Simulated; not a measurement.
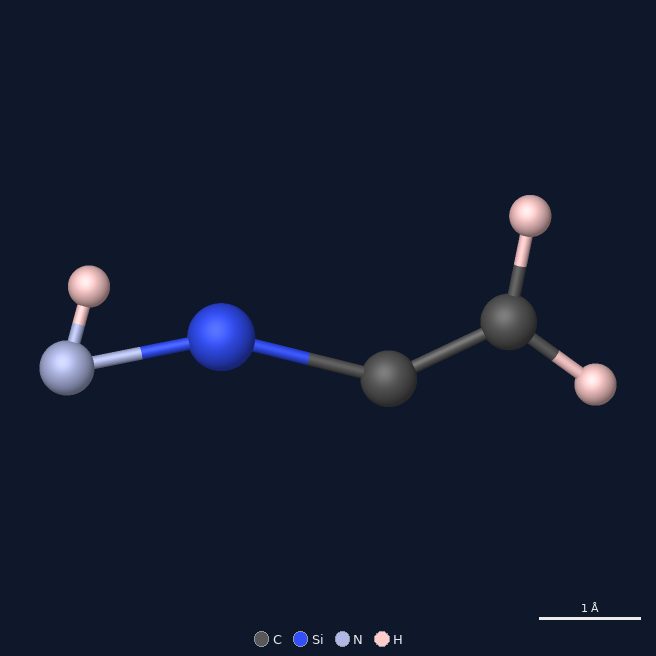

The structure as it stands in the input.

The calculation was set up as follows.

```yaml
crystal:
  periodic: [false, false, false]
  atoms:
    - {symbol: C, position_ang: [-1.093594, 1.371853, 0.340791]}
    - {symbol: C, position_ang: [-0.419294, 0.409124, -0.255475]}
    - {symbol: Si, position_ang: [0.746798, -0.832985, 0.110016]}
    - {symbol: N, position_ang: [1.692934, -2.035203, -0.236843]}
    - {symbol: H, position_ang: [-1.774335, 1.980818, -0.256157]}
    - {symbol: H, position_ang: [-1.037584, 1.625619, 1.396043]}
    - {symbol: H, position_ang: [1.628508, -1.843968, 0.575744]}
basis:
  gaussian: {orbitals: def2-SVP}
hamiltonian: {xc: pbe, dispersion: d4}
relax: {f_tol: 0.03, max_steps: 250}
```

It was started with:

```sh
dft run in.yaml --threads 2 --pin off --events-out ev --progress --plain --max-ram 4352MiB
```

What the program printed (its end):

```
mean field -11473.05340260 eV, -421.6269358306 hartree, gradient 1.2e-5 eV, S^2 0.000000; 1 other end points of the search recorded, 0 dependent functions left out
the calculation of the forces begins
reference -11473.05343399 eV, -421.6269369841 hartree; 18, 18 occupied and 57, 57 virtual orbitals, 858 factors
Total energy: -11473.18897429 eV, -421.6319179984 hartree
Atom 0 at    -1.193961     1.482474     0.307531 Å, force    -0.008349     0.006204    -0.011821 eV/Å
Atom 1 at    -0.430106     0.469522    -0.096460 Å, force     0.006710    -0.011351     0.004432 eV/Å
Atom 2 at     0.726483    -0.734096     0.501045 Å, force     0.010559    -0.003330    -0.005389 eV/Å
Atom 3 at     1.557386    -1.916598    -0.254859 Å, force    -0.011642    -0.002359     0.011179 eV/Å
Atom 4 at    -1.818828     2.007480    -0.444849 Å, force    -0.000573     0.011913     0.007528 eV/Å
Atom 5 at    -1.276404     1.869606     1.341126 Å, force    -0.001041    -0.006953    -0.001794 eV/Å
Atom 6 at     2.178861    -2.503129     0.320585 Å, force     0.004335     0.005875    -0.004135 eV/Å
Dipole moment:    -0.111748     0.252123     0.453218 e Å
```

The run behind this (7 atoms in its input) took 11 s (wall time) on 2 threads of Arm Neoverse V2. The host was shared, so the time is rough. The program was a development build.
